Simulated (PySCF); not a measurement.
## Run report: GePH$_{6}$F, frequency calculation

System: GePH$_{6}$F, SMILES [F][GeH3].P.
Method: PBE0-D3(BJ)/def2-SVPD harmonic vibrations by differences of gradients, gas phase (PySCF 2.14.0).

The geometry comes from this level: PBE0-D3(BJ)/def2-SVPD.

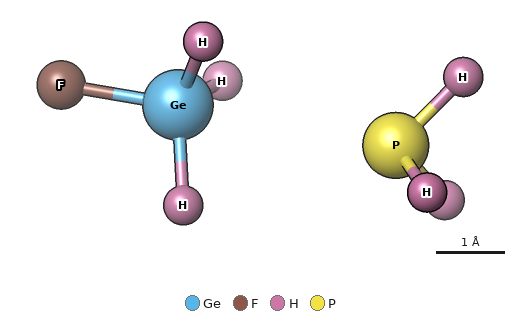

**Figure 1.** The structure (ball-and-stick view, seen at a tilt). Sticks mark near contacts.

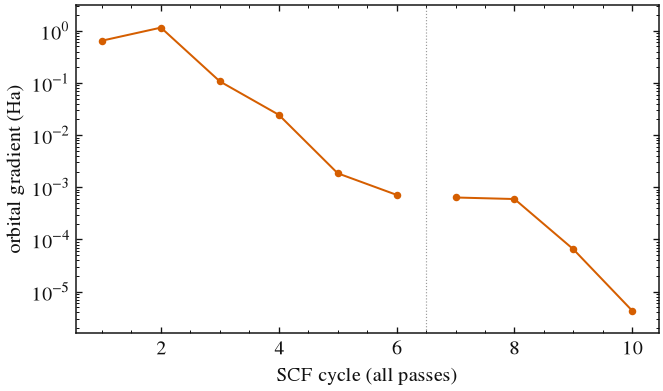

**Figure 2.** Convergence of the self-consistent field: orbital gradient against the SCF cycle. The dotted line marks the change from a coarse to the final integration grid. The first 6 cycles use a coarse grid, the final grid takes over at cycle 7, and the field converges after 10 cycles in all.

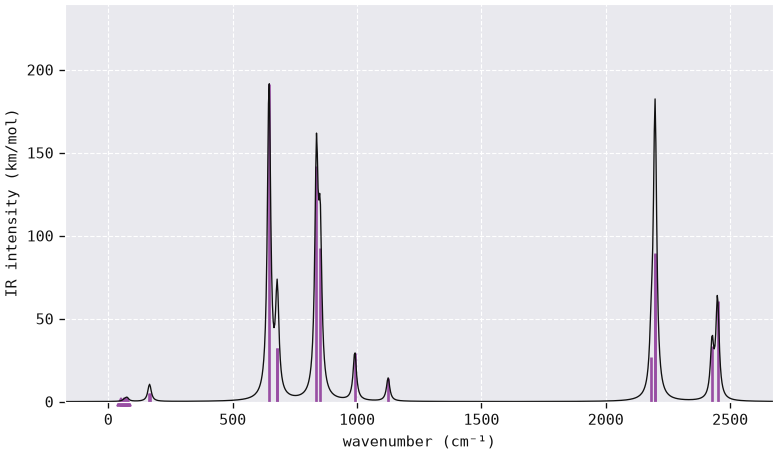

**Figure 3.** Harmonic infrared spectrum, unscaled: sticks (degenerate modes added up, dark ones marked on the axis) with a Lorentzian envelope of 16 cm⁻¹ full width, scaled to the tallest stick. 21 modes from 51 to 2449 cm⁻¹, none imaginary. The strongest line is at 646 cm⁻¹ (192 km/mol).

The input and output of the run follow.

Input file:
```
{"job": {"kind": "irdft", "xc": "PBE0", "basis": "def2-SVPD", "disp": "d3bj", "grid": 2}, "charge": 0, "multiplicity": 1, "parts": [{"atoms": "0-4", "charge": 0, "multiplicity": 1}, {"atoms": "5-8", "charge": 0, "multiplicity": 1}]}
Ge    -0.026681    -0.191522     0.000601
F      1.210417    -0.495652     1.235565
H     -1.343095    -0.151181     0.782830
H      0.373782     1.150562    -0.619013
H      0.092740    -1.382297    -0.955303
P     -2.338548     0.331500    -2.323983
H     -2.042270     0.231563    -3.714273
H     -3.483128    -0.514497    -2.391607
H     -3.083090     1.539578    -2.453929
```

The first line tells a small driver script what to run in PySCF; the rest is the geometry in Å.

Launch command:
```bash
OMP_NUM_THREADS=1 python <driver script> task.json out
```

Log:
```
coarse grid: 33960 points
cycle   1  E = -2520.8190059935  dE = -8.568e-01  |g| = 6.468e-01  |ddm| = 2.808e+00
cycle   2  E = -2520.6744336633  dE =  1.446e-01  |g| = 1.150e+00  |ddm| = 1.321e+00
cycle   3  E = -2520.8837858007  dE = -2.094e-01  |g| = 1.071e-01  |ddm| = 8.121e-01
cycle   4  E = -2520.8852383216  dE = -1.453e-03  |g| = 2.452e-02  |ddm| = 1.009e-01
cycle   5  E = -2520.8853118263  dE = -7.350e-05  |g| = 1.854e-03  |ddm| = 2.189e-02
cycle   6  E = -2520.8853126691  dE = -8.427e-07  |g| = 7.155e-04  |ddm| = 3.871e-03
final grid: 68800 points
cycle   7  E = -2520.8853150035  dE = -6.982e-08  |g| = 6.374e-04  |ddm| = 2.950e-03
cycle   8  E = -2520.8853150277  dE = -2.419e-08  |g| = 5.955e-04  |ddm| = 2.093e-03
cycle   9  E = -2520.8853151387  dE = -1.110e-07  |g| = 6.472e-05  |ddm| = 9.741e-04
cycle  10  E = -2520.8853151395  dE = -7.744e-10  |g| = 4.280e-06  |ddm| = 5.227e-05
converged SCF energy = -2520.8853151395

mode    cm-1     km/mol
  1      51.1      0.02
  2      64.5      0.90
  3      70.6      0.50
  4      75.8      1.90
  5     164.3      5.28
  6     167.2      5.51
  7     646.2    191.54
  8     678.0     32.12
  9     680.2     32.17
 10     836.9    141.74
 11     851.5     45.54
 12     852.2     46.91
 13     991.0     29.38
 14    1124.9      7.05
 15    1124.9      7.05
 16    2183.2     27.13
 17    2197.6     89.65
 18    2198.7     89.13
 19    2427.4     33.42
 20    2449.1     30.46
 21    2449.4     30.39
```

Key numbers:

```csv
quantity,value
outcome,converged
total energy,−2520.885315 hartree
hardware,"1 CPU thread, shared host"
wall time,7.6 min
peak memory,0.6 GiB
```

Hardware used: one thread of Intel Xeon 6975P-C. The machine was shared with other jobs.
